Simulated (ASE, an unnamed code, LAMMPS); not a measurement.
# Localised basis functions on (10,0) carbon nanotube bundle (120 atoms)

Wanted: errors and times of a linear-scaling basis for (10,0) carbon nanotube bundle (120 atoms). A setting counts as converged where the r.m.s. difference of forces stays under 1 % of the r.m.s. force.

Method: Kohn-Sham DFT, PBE+D4, PAW (set soft_2), plane waves, in the unnamed code.

## 1. The starting structure

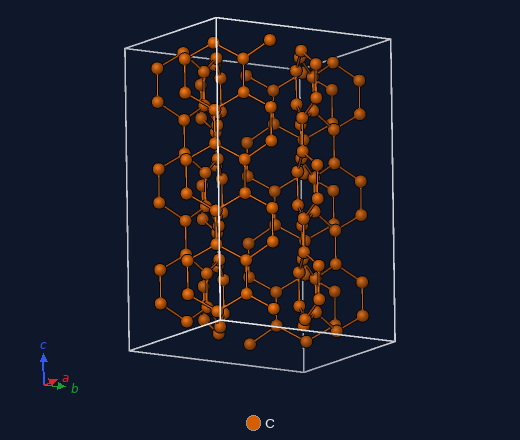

The cell as given, from the side, with the c axis up (carbon orange). Some periodic images of atoms are drawn too.

The cell holds 120 atoms: 120 C. Its edges and angles: a = 11.130 Å, b = 11.130 Å, c = 12.544 Å, α = 90.0°, β = 90.0°, γ = 120.0°. It derives from C (graphene). Graphene sheet (a = 2.46 Å) rolled into a (10,0) tube of diameter 7.83 Å, 3 periods, hexagonal bundle with 3.3 Å between walls; minimised with a classical potential (one cell length free).

## 2. How the cell was made

A minimisation with a classical potential prepares the built cell.

This step: classical potential: AIREBO (Stuart, Tutein and Harrison, J. Chem. Phys. 112, 6472 (2000)) (LAMMPS stable Jul 2025 - Update 4).

Contents of in.lammps:

```
units metal
atom_style atomic
boundary p p p
atom_modify map array
read_data structure.data
pair_style airebo 3.0 1 1
pair_coeff * * CH.airebo C
thermo_style custom step temp pe press lx ly lz fmax
thermo 200
min_style cg
minimize 0 1e-4 3000 30000
fix box all box/relax z 0.0 vmax 0.001
minimize 0 1e-4 3000 30000
unfix box
minimize 0 1e-4 2000 20000
write_data relaxed.data nocoeff
```

The run is started by

```sh
lmp -in in.lammps -log log.lammps -screen none -nocite
```

Numbers of over 12 decimals in the logs are rounded to 6 here.

What it wrote:

```text
LAMMPS (22 Jul 2025 - Update 4)
  120 atoms
   Step          Temp          PotEng         Press            Lx             Ly             Lz            Fmax     
         0   0             -883.29986     -64510.078      11.130423      9.6392292      12.782535      0.086105748  
        54   0             -883.34119     -54934.144      11.130423      9.6392292      12.782535      1.2859214e-05
Minimization stats:
  Stopping criterion = force tolerance
  Energy initial, next-to-last, final = 
     -883.299860146123  -883.341194392689  -883.341194392841
  Force two-norm initial, final = 0.6571417 8.8858054e-05
  Force max component initial, final = 0.086105748 1.2859214e-05
  Iterations, force evaluations = 54 108
   Step          Temp          PotEng         Press            Lx             Ly             Lz            Fmax     
        54   0             -883.34119     -54934.144      11.130423      9.6392292      12.782535      1.2859214e-05
       200   0             -884.53616     -5497.3284      11.130423      9.6392292      12.543981      0.00013231388
       400   0             -884.53616     -5495.3259      11.130423      9.6392292      12.543983      4.2814759e-05
       450   0             -884.53616     -5493.7298      11.130423      9.6392292      12.543983      1.4729772e-05
Minimization stats:
  Stopping criterion = force tolerance
  Energy initial, next-to-last, final = 
     -883.341194392842  -884.536162192923  -884.536162193021
  Force two-norm initial, final = 126.71127 7.8216351e-05
  Force max component initial, final = 126.71127 1.6832396e-05
  Iterations, force evaluations = 396 775
   Step          Temp          PotEng         Press            Lx             Ly             Lz            Fmax     
       450   0             -884.53616     -5493.7298      11.130423      9.6392292      12.543983      1.4729772e-05
       451   0             -884.53616     -5493.7163      11.130423      9.6392292      12.543983      7.7510801e-06
Minimization stats:
  Stopping criterion = force tolerance
  Energy initial, next-to-last, final = 
     -884.536162193021  -884.536162193021  -884.536162193053
  Force two-norm initial, final = 7.638369e-05 4.5900746e-05
  Force max component initial, final = 1.4729772e-05 7.7510801e-06
  Iterations, force evaluations = 1 2
```

## 3. Plane-wave single point

The first run fixes the reference, at a cutoff of 420 eV.

Contents of input.yaml:

```yaml
crystal:
  lattice:
    - [11.13042, 0.0, 0.0]
    - [-5.56521, 9.63923, 0.0]
    - [0.0, 0.0, 12.54398]
  atoms:
    - { symbol: C, position: [0.34999, 0.0, 0.12038] }
    - { symbol: C, position: [0.39614, 0.12548, 0.06532] }
    - { symbol: C, position: [0.40342, 0.23893, 0.12036] }
    - { symbol: C, position: [0.37068, 0.3288, 0.06531] }
    - { symbol: C, position: [0.39614, 0.12548, 0.28703] }
    - { symbol: C, position: [0.40342, 0.23893, 0.23199] }
    - { symbol: C, position: [0.30213, 0.38709, 0.12036] }
    - { symbol: C, position: [0.20375, 0.4075, 0.06533] }
    - { symbol: C, position: [0.37068, 0.3288, 0.28704] }
    - { symbol: C, position: [0.30213, 0.38709, 0.23199] }
    - { symbol: C, position: [0.08496, 0.38709, 0.12036] }
    - { symbol: C, position: [0.95813, 0.3288, 0.06531] }
    - { symbol: C, position: [0.20375, 0.4075, 0.28702] }
    - { symbol: C, position: [0.08496, 0.38709, 0.23199] }
    - { symbol: C, position: [0.83551, 0.23893, 0.12036] }
    - { symbol: C, position: [0.72935, 0.12548, 0.06532] }
    - { symbol: C, position: [0.95813, 0.3288, 0.28704] }
    - { symbol: C, position: [0.83551, 0.23893, 0.23199] }
    - { symbol: C, position: [0.65001, 0.0, 0.12038] }
    - { symbol: C, position: [0.60386, 0.87452, 0.06532] }
    - { symbol: C, position: [0.72935, 0.12548, 0.28703] }
    - { symbol: C, position: [0.65001, 0.0, 0.23197] }
    - { symbol: C, position: [0.59658, 0.76107, 0.12036] }
    - { symbol: C, position: [0.62932, 0.6712, 0.06531] }
    - { symbol: C, position: [0.60386, 0.87452, 0.28703] }
    - { symbol: C, position: [0.59658, 0.76107, 0.23199] }
    - { symbol: C, position: [0.69787, 0.61291, 0.12036] }
    - { symbol: C, position: [0.79625, 0.5925, 0.06533] }
    - { symbol: C, position: [0.62932, 0.6712, 0.28704] }
    - { symbol: C, position: [0.69787, 0.61291, 0.23199] }
    - { symbol: C, position: [0.91504, 0.61291, 0.12036] }
    - { symbol: C, position: [0.04187, 0.6712, 0.06531] }
    - { symbol: C, position: [0.79625, 0.5925, 0.28702] }
    - { symbol: C, position: [0.91504, 0.61291, 0.23199] }
    - { symbol: C, position: [0.16449, 0.76107, 0.12036] }
    - { symbol: C, position: [0.27065, 0.87452, 0.06532] }
    - { symbol: C, position: [0.04187, 0.6712, 0.28704] }
    - { symbol: C, position: [0.16449, 0.76107, 0.23199] }
    - { symbol: C, position: [0.27065, 0.87452, 0.28703] }
    - { symbol: C, position: [0.34999, 0.0, 0.23197] }
    - { symbol: C, position: [0.34999, 0.0, 0.45371] }
    - { symbol: C, position: [0.39614, 0.12548, 0.39865] }
    - { symbol: C, position: [0.40342, 0.23893, 0.45369] }
    - { symbol: C, position: [0.37068, 0.3288, 0.39865] }
    - { symbol: C, position: [0.39614, 0.12548, 0.62037] }
    - { symbol: C, position: [0.40342, 0.23893, 0.56532] }
    - { symbol: C, position: [0.30213, 0.38709, 0.4537] }
    - { symbol: C, position: [0.20375, 0.4075, 0.39867] }
    - { symbol: C, position: [0.37068, 0.3288, 0.62037] }
    - { symbol: C, position: [0.30213, 0.38709, 0.56532] }
    - { symbol: C, position: [0.08496, 0.38709, 0.4537] }
    - { symbol: C, position: [0.95813, 0.3288, 0.39865] }
    - { symbol: C, position: [0.20375, 0.4075, 0.62035] }
    - { symbol: C, position: [0.08496, 0.38709, 0.56532] }
    - { symbol: C, position: [0.83551, 0.23893, 0.45369] }
    - { symbol: C, position: [0.72935, 0.12548, 0.39865] }
    - { symbol: C, position: [0.95813, 0.3288, 0.62037] }
    - { symbol: C, position: [0.83551, 0.23893, 0.56532] }
    - { symbol: C, position: [0.65001, 0.0, 0.45371] }
    - { symbol: C, position: [0.60386, 0.87452, 0.39865] }
    - { symbol: C, position: [0.72935, 0.12548, 0.62037] }
    - { symbol: C, position: [0.65001, 0.0, 0.56531] }
    - { symbol: C, position: [0.59658, 0.76107, 0.45369] }
    - { symbol: C, position: [0.62932, 0.6712, 0.39865] }
    - { symbol: C, position: [0.60386, 0.87452, 0.62037] }
    - { symbol: C, position: [0.59658, 0.76107, 0.56532] }
    - { symbol: C, position: [0.69787, 0.61291, 0.4537] }
    - { symbol: C, position: [0.79625, 0.5925, 0.39867] }
    - { symbol: C, position: [0.62932, 0.6712, 0.62037] }
    - { symbol: C, position: [0.69787, 0.61291, 0.56532] }
    - { symbol: C, position: [0.91504, 0.61291, 0.4537] }
    - { symbol: C, position: [0.04187, 0.6712, 0.39865] }
    - { symbol: C, position: [0.79625, 0.5925, 0.62035] }
    - { symbol: C, position: [0.91504, 0.61291, 0.56532] }
    - { symbol: C, position: [0.16449, 0.76107, 0.45369] }
    - { symbol: C, position: [0.27065, 0.87452, 0.39865] }
    - { symbol: C, position: [0.04187, 0.6712, 0.62037] }
    - { symbol: C, position: [0.16449, 0.76107, 0.56532] }
    [... 36 atom lines left out ...]
    - { symbol: C, position: [0.16449, 0.76107, 0.78703] }
    - { symbol: C, position: [0.27065, 0.87452, 0.73199] }
    - { symbol: C, position: [0.04187, 0.6712, 0.9537] }
    - { symbol: C, position: [0.16449, 0.76107, 0.89866] }
    - { symbol: C, position: [0.27065, 0.87452, 0.9537] }
    - { symbol: C, position: [0.34999, 0.0, 0.89864] }
kpoints:
  mp_grid: { grid: [2, 2, 1] }
hamiltonian:
  xc: pbe
  dispersion: d4
scf:
  occupations: { method: gaussian, width: 0.025 }
output:
  forces: true
  stress: true
  populations: true
  dos:
    method: { smearing: { sigma: 0.15 } }
    de: 0.1
    projected: { site_lists: { C: [C] } }
  eigenvalues: true
  write_density: true
  write_potential: true
  volumetric_format: npy
```

The run is started by

```sh
dft run input.yaml --threads 8 --pin off --max-ram 15872MiB --backend cpu --events-out ev --progress --plain --runs-dir out
```

What it wrote:

```text
Warning: the atoms were moved onto the symmetric positions of the space group found under crystal.symmetry.tolerance 1.0e-5 (fractional; no operation is sought that the atoms, as they stand in a round, miss by more than twice it, and no atom is moved by as much as it), and the run uses the moved positions. [...]
Engine: dft, aarch64-unknown-linux-gnu
Pseudopotentials: kind: paw
Pseudopotential: C, paw, valence charge 4, recommended cutoff 420 eV (normal), C.paw
[... 5 lines on functional and potentials left out ...]
Crystal: 120 atoms, lattice volume = 1345.827 Å³
Basis set: ecut = 420 eV, 26267 PW (Γ), exchange–correlation on 150×150×180 points (8 copies of the dense FFT grid, shifted against one another)
Bands: 360, of which v1, the nominal top of the filled ones, is band 240 counted from 1 (239 counted from 0)
Symmetry: 24 space group operations
Space group: Cmmm (ITA 65), of the structure as read, at distance tolerance 1.1e-4 Å
k-points: 3 of 4
[... 3 lines on functional and potentials left out ...]
Initial density: superposition of atomic densities (neutral atoms: chi_scale 0, normalization atom), corrected by the library's trained network
Initial wavefunctions: pseudopotential atomic-orbital guess
Functional: x = pbe(κ = 0.804, μ = 0.219515), c = pbe(β = 0.066725)
SCF iter   1: F=—  HF=-30110.003194 eV  |F-HF|=—  |Δ(HF+E_count)|=         —  Δρ=4.77e-3  dr2=2.52e-1  ethr=1.77e-3  ⟨swp⟩=7.0  Hψ=4870  notcnv=0  defer=237
preconditioner: auto → Resta (q_TF=auto, 2.298 Å⁻¹)  ε∞=3.1  [insulator: Δε(μ)=0.219 eV  Ē_g=15.383 eV  σ=0.025 eV  W_gap=1.00  n_scr=266 (ndim 8)  ℏωp=22.2 eV  f_vac=0.244  D(μ)=0.00/eV (n_scr^D=0)  ε∞_Penn≈3.1  vacuum switching on, ρ_ref=1.7e-2 e/Å³]
SCF iter   2: F=—  HF=-30110.055085 eV  |F-HF|=—  |Δ(HF+E_count)|=   5.19e-2  Δρ=2.42e-3  dr2=4.85e-2  ethr=5.26e-5  ⟨swp⟩=2.0  Hψ=1815  notcnv=0  defer=333
SCF iter   3: F=—  HF=-30110.087216 eV  |F-HF|=—  |Δ(HF+E_count)|=   3.21e-2  Δρ=6.23e-4  dr2=4.47e-3  ethr=1.01e-5  ⟨swp⟩=2.7  Hψ=1432  notcnv=0  defer=333
SCF iter   4: F=—  HF=-30110.092277 eV  |F-HF|=—  |Δ(HF+E_count)|=   5.06e-3  Δρ=1.58e-4  dr2=3.57e-4  ethr=9.32e-7  ⟨swp⟩=2.0  Hψ=1315  notcnv=0  defer=333
SCF iter   5: F=—  HF=-30110.092592 eV  |F-HF|=—  |Δ(HF+E_count)|=   3.14e-4  Δρ=5.53e-5  dr2=1.05e-4  ethr=7.44e-8  ⟨swp⟩=2.0  Hψ=1386  notcnv=0  defer=333
SCF iter   6: F=—  HF=-30110.092616 eV  |F-HF|=—  |Δ(HF+E_count)|=   2.46e-5  Δρ=2.71e-5  dr2=3.34e-5  ethr=2.19e-8  ⟨swp⟩=2.0  Hψ=1202  notcnv=0  defer=333
SCF iter   7: F=—  HF=-30110.091676 eV  |F-HF|=—  |Δ(HF+E_count)|=   9.40e-4  Δρ=8.58e-6  dr2=2.65e-6  ethr=6.97e-9  ⟨swp⟩=2.0  Hψ=915  notcnv=0  defer=333
SCF iter   8: F=—  HF=-30110.091676 eV  |F-HF|=—  |Δ(HF+E_count)|=   4.64e-7  Δρ=2.18e-6  dr2=1.07e-7  ethr=5.53e-10  ⟨swp⟩=2.0  Hψ=1198  notcnv=0  defer=333
SCF iter   9: F=-30110.091676 eV  HF=-30110.091676 eV  |F-HF|=1.11e-9  |Δ(HF+E_count)|=   2.79e-9  Δρ=5.14e-7  dr2=3.37e-9  ethr=2.08e-11  ⟨swp⟩=26.7  Hψ=12256  notcnv=0
SCF 1 converged in 9 iterations: F = -30110.091676 eV  dr2 = 3.37e-9
  greatest PAW one-centre occupation: 0.682 electrons in one spin orbital (limit 2), on the C atom at site 119 (counted from 0), in its partial waves of l = 0
WARN: The output density's exchange-correlation potential varies sharply where the density is thin. Do not read a vacuum level from v_tot or v_xc, or from such a field of the output density. On a cell that repeats whose density bears no net charge and no dipole along the vacuum's axis use v_es (v_loc + v_h of the components); [...]
SCF converged after 9 iterations
Free energy (F): -30110.091676 eV
Harris-Foulkes:  -30110.091676 eV  (|F-HF|=1.11e-9)
Internal energy: -30110.091676 eV  (E = F + TS)
E sigma→0 (E₀):  -30110.091676 eV
Fermi energy:    4.803250 eV
--- Per-component energies (eV) ---
  E_band       = -2220.196508
  E_kinetic    = 11072.176330
  E_local      = -32831.978702  (includes V_loc(G=0)·N_el)
  E_nonlocal   = 3316.711298
  E_hartree    = 12119.747574
  E_xc         = -5798.903456
  E_vxc        = -7181.692084  (∫ρ·V_xc dr)
  E_paw        = -11936.466675  (= ΣΔE_a)
  E_vpaw       = -834.908306  (= ΣTr[D̂ρ^β])
  E_aug_tail   = 0.001073  (compensation charges beyond the density's cutoff)
  E_ewald      = -6034.222433
  E_disp       = -17.156686  (pairwise vdW)
  E_smearing   = -0.000000  (= −TS)
  E_closure    = 0.000000  (closes the sum)
  Σ components = -30110.091676   (vs F -30110.091676, Δ=0.00e0)
--- Forces (eV/Å), atoms counted from 1 ---
  atom   1  C      0.18214200    -0.00000000    -0.11325167
  atom   2  C      0.17093714     0.05144609     0.09912938
  atom   3  C      0.14359741     0.10891223    -0.09882054
  atom   4  C      0.11608690     0.14664850     0.10725699
  atom   5  C      0.17093714     0.05144609    -0.09912938
  atom   6  C      0.14359741     0.10891223     0.09882054
  atom   7  C      0.06057092     0.18160483    -0.09978899
  atom   8  C     -0.00000000     0.18790611     0.08940206
  atom   9  C      0.11608690     0.14664850    -0.10725699
  atom  10  C      0.06057092     0.18160483     0.09978899
  atom  11  C     -0.06057092     0.18160483    -0.09978899
  atom  12  C     -0.11608690     0.14664850     0.10725699
  atom  13  C      0.00000000     0.18790611    -0.08940206
  atom  14  C     -0.06057092     0.18160483     0.09978899
[...]
atom 119  C      0.17093714    -0.05144609    -0.09912938
  atom 120  C      0.18214200     0.00000000     0.11325167
  max |Σ_I F_I| component: 8.33e-17 eV/Å
--- Stress (GPa, compression-positive) ---
        4.429478       0.000000       0.000000
        0.000000       4.524280      -0.000000
        0.000000      -0.000000      20.160559
  P = ⅓ Tr σ = 9.7048 GPa (97.048 kbar)
--- Band table (eV) ---
  k-point 0: bands = ["-15.3832", "-15.1291", "-15.1214", "-14.6992", [... 344 levels ...], "13.4693", "13.4693", "13.4706", "13.4706", "13.6487", "13.6487", "13.6541", "13.6541", "13.7124", "13.7189", "13.8951", "13.9814"]
  k-point 1: bands = ["-15.3413", "-15.1907", "-15.1409", "-14.6590", [... 344 levels ...], "13.3498", "13.3498", "13.3806", "13.3806", "13.5204", "13.5204", "13.5694", "13.5694", "13.6293", "13.6817", "13.6817", "13.7465"]
  k-point 2: bands = ["-15.3435", "-15.1834", "-15.1450", "-14.6611", [... 344 levels ...], "13.3124", "13.4029", "13.4116", "13.4116", "13.4844", "13.4952", "13.4952", "13.6124", "13.6124", "13.6631", "13.7372", "13.7372"]
--- Löwdin populations: 120 sites ---
  site symbol       q [e]
     0      C      3.9607
     1      C      3.9596
     2      C      3.9591
[...]
119      C      3.9607
  spilling = 0.010034 (of n_electrons = 480.000000)
```

The job ended after 81 s (8 threads of Arm Neoverse N1, shared host; peak memory 6.6 GiB).

The column dr2 measures how far the density is from self-consistency, as an energy; F and HF (Harris–Foulkes) agree once it is small.

The program notes that positions were snapped to a detected symmetry and the exchange-correlation potential is rough where the density is thin.

The run gave:

| Item | Value |
| --- | --- |
| free energy | -30110.0917 eV |
| free energy per atom | -250.9174 eV/atom |
| SCF cycles | 9 |
| pressure | 9.705 GPa |
| r.m.s. force component | 0.1216 eV/Å |
| longest force | 0.2159 eV/Å |
| Fermi energy | 4.803 eV |
| gap (highest filled to lowest empty level) | 0.2257 eV |
| spilling of the projection | 0.01003 |

Length of the force by element:

```
element  coordination  atoms  mean length of the force (eV/Å)  spread  least   most
      C           all    120                            0.210  0.0051  0.204  0.216
```

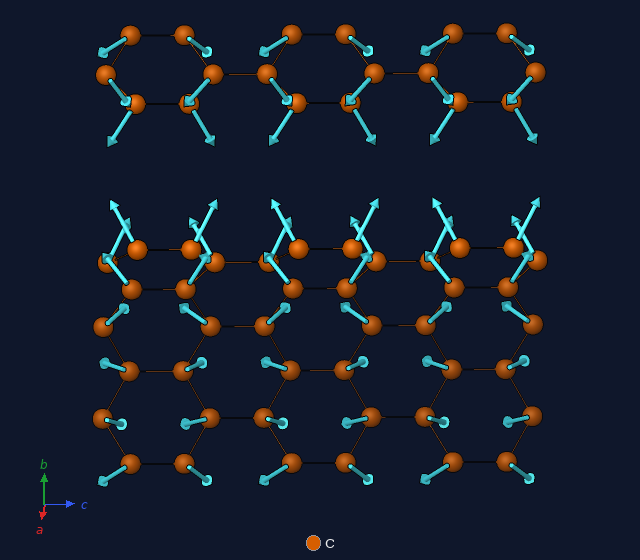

Forces as arrows; the longest in the cell is 0.216 eV/Å. Drawn is a stretch of 11 Å of the 13 Å that the cell measures along c and a slice 4 Å thick, seen along the normal of the bc plane.

The mean of these charges, 0.040 e, is only the charge that the projection spills.

Löwdin charges by element (they lack the spilled electrons, 0.040 e an atom on average):

```
element  coordination  atoms  mean charge (e)  spread   least    most
      C           all    120           0.0401  7.0e-4  0.0393  0.0413
```

Density of states as counts of states in windows of 1 eV (from the Fermi level), total and the larger projections:

```
from (eV)  to (eV)  total   C p  C s
      -14      -13   22.3  14.0  7.9
      -13      -12   20.0  13.1  6.6
      -12      -11   16.9  11.8  5.0
      -11      -10   15.5  12.7  2.6
      -10       -9   35.9  27.9  7.7
       -9       -8   22.0  19.8  1.8
       -8       -7   54.1  49.9  3.4
       -7       -6   36.2  35.3  0.6
       -6       -5   42.2  40.0  2.0
       -5       -4   38.4  37.6  0.5
       -4       -3   26.5  26.2  0.2
       -3       -2   26.3  26.1  0.1
       -2       -1    8.1   8.0  0.0
       -1        0    6.0   5.9  0.0
        0        1   13.2  12.6  0.3
        1        2   15.1  14.4  0.1
        2        3   13.9  12.6  0.1
        3        4   36.6  28.7  1.5
        4        5   10.2   3.0  0.0
```

Between -21 and -14 eV lie 110 more states.

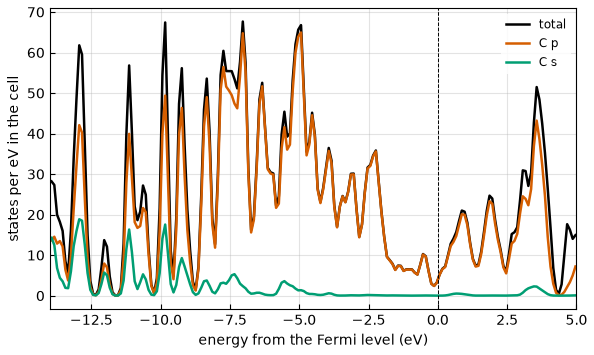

Total and projected density of states, with the broadening of the input.

The levels nearest the highest filled one (over half full), pooled over k-points and spins:

```
level less the highest filled one (eV)  occupation
                                -0.480           2
                                -0.428           2
                                -0.415           2
                                -0.288           2
                                -0.283           2
                                     0           2
                                 0.226           0
                                 0.276           0
                                 0.394           0
                                 0.513           0
                                 0.539           0
                                 0.559           0
```

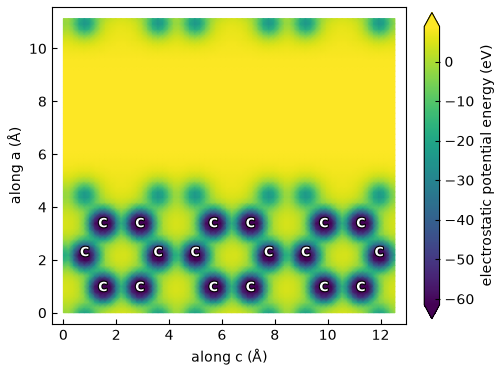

Electrostatic potential energy in the ca plane at fractional y = 0.387, with atoms of C within 0.2 Å of it. With pseudopotentials it is smooth inside the atoms' cores, unlike the true potential.

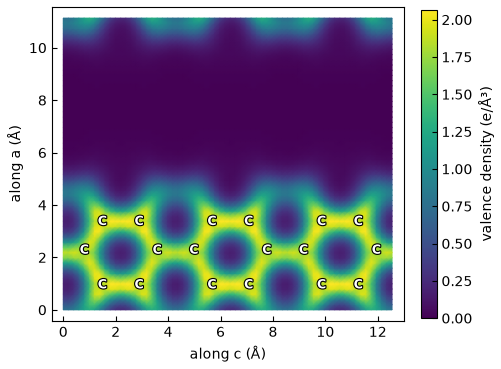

Valence density in the ca plane at fractional y = 0.387, with atoms of C within 0.2 Å of it. It is the smooth field of the valence electrons, not physical close to the nuclei.

Löwdin charges run from +0.04 to +0.04 e, about a mean that is the spilled charge alone. Within 0.4 eV of the Fermi level the largest share is C p (99 % of the projected weight).

(Continued in part 2 of 2.)

[Logs are printed without paths, hosts, clocks, repeated set-up lines and the standing remarks that a program may print on its own settings, such as how far it seeks lower states.]

[Hosts, paths, dates, database ids (printed as entryN), source tags and the programs' standing remarks are cut or masked in the printed files.]
